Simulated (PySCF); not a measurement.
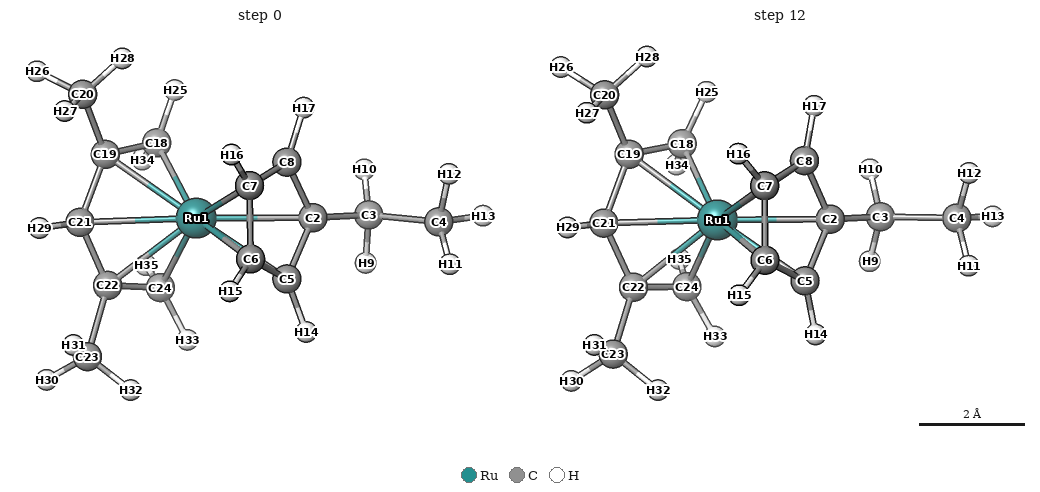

The structure of C14H20Ru before (left) and after (right) a relaxation, at one scale.

A ball-and-stick model, seen face on.

The start comes from GFN2-xTB. Its atoms were then displaced at random by about 0.03 Å.

The calculation used PBE0-D3(BJ)/def2-SVP geometry optimisation, gas phase (PySCF 2.14.0, density-fitted response routines). 

### Describe what moved and what it gained.

Over 12 geometry steps the energy falls by 49.4 kcal/mol. H9 moves most after the best rigid fit: 0.31 Å. Largest moves by element: H 0.31 Å, C 0.24 Å, Ru 0.04 Å. Among the contacts that change: C4–H13 1.247 → 1.101 Å, C4–H11 0.998 → 1.101 Å, Ru1–C24 2.228 → 2.137 Å, C20–H27 1.181 → 1.100 Å. Among the angles between lasting bonds that change: Ru1–C5–H14 133.3° → 123.1°, C3–C4–H11 121.1° → 111.1°, H9–C3–H10 115.2° → 105.8°. Cost: 18 min on 2 threads of Intel(R) Xeon(R) Platinum 8259CL CPU @ 2.50GHz, with other jobs on the host.
